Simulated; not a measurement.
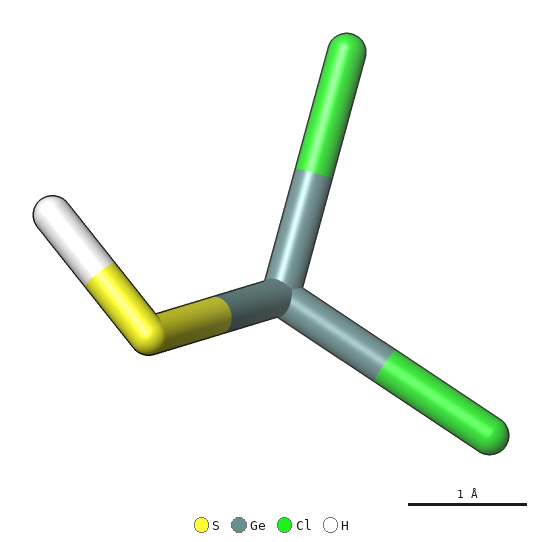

The structure as it stands in the input.

The calculation was set up as follows.

```yaml
crystal:
  periodic: [false, false, false]
  atoms:
    - {symbol: S, position_ang: [0.153602, 1.617094, -0.194546]}
    - {symbol: Ge, position_ang: [-0.018054, -0.448973, 0.614919]}
    - {symbol: Cl, position_ang: [2.005822, -1.112325, 0.940328]}
    - {symbol: Cl, position_ang: [-0.952628, -1.757842, -0.834837]}
    - {symbol: H, position_ang: [-1.138941, 1.628445, -0.567264]}
basis:
  gaussian: {orbitals: "6-31G*"}
magnetization: {spin_polarized: true, initial_magnetization: 1}
hamiltonian: {xc: {name: BLYP}, dispersion: d3bj}
md: {timestep: 2 fs, n_steps: 20, ensemble: nve, temperature: 1000, initial_velocities: maxwell_boltzmann, seed: 345}
```

Command:

```sh
dft run in.yaml --threads 4 --pin off --events-out ev --progress --plain --max-ram 10444MiB
```

Output (its end):

```
mean field -92409.68197823 eV, -3395.9931751679 hartree, gradient 7.3e-6 eV, S^2 0.752372; 0 other end points of the search recorded, 0 dependent functions left out
the calculation of the forces begins
reference -92409.68231232 eV, -3395.9931874456 hartree; 42, 41 occupied and 52, 53 virtual orbitals, 1067 factors
1067 factors; their error is unknown
mean field -92409.68197823 eV, -3395.9931751679 hartree, gradient 7.3e-6 eV, S^2 0.752372; 2 other end points of the search recorded, 0 dependent functions left out
the calculation of the forces begins
reference -92409.68231232 eV, -3395.9931874456 hartree; 42, 41 occupied and 52, 53 virtual orbitals, 1067 factors
md step    20: t =    40.00 fs  T =   798.7 K  F+E_penalty+E_count = -92410.06532393 eV  E_kin = 0.309718 eV  conserved = -92409.75560583 eV  (45 SCF iters, 5 dispersion substeps)
Total energy: -92410.06565802 eV, -3396.0072751402 hartree
Atom 0 at     0.189797     1.823005    -0.082009 Å, force     0.428142    -0.230577     0.532652 eV/Å
Atom 1 at    -0.029786    -0.437979     0.545139 Å, force     0.303773    -0.323016     0.214010 eV/Å
Atom 2 at     2.109578    -1.118346     1.000848 Å, force    -0.507286     0.075306    -0.134322 eV/Å
Atom 3 at    -1.083599    -1.960375    -0.835909 Å, force     0.355632     0.528434     0.138838 eV/Å
Atom 4 at    -0.487705     1.621751    -1.209405 Å, force    -0.580261    -0.050147    -0.751178 eV/Å
Dipole moment:    -0.260691     0.326098    -0.042550 e Å
```

The calculation finished and met its thresholds.

Run time: the run behind this (5 atoms in its input) took 34 s (wall time) on 4 threads of Arm Neoverse V1. The host was shared, so the time is rough. The program was a development build.
